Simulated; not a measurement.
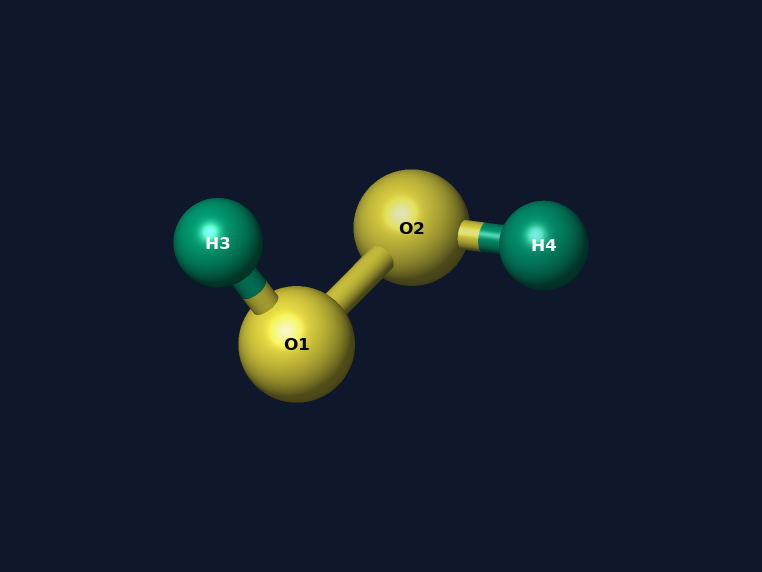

Numbered structure. The geometry was computed by an optimisation with PBE0-D4/def2-TZVP. No frequency run is at hand to confirm it as a minimum.

Which atoms are bonded, and how long are the bonds?

```csv
bond,length (Å)
O1–O2,1.426
O1–H3,0.965
O2–H4,0.965
```

The PBE0-D4/def2-TZVP relaxation behind this (4 atoms in its input) took 3.2 s of wall time on 2 threads (processor not recorded). The program was a development build.
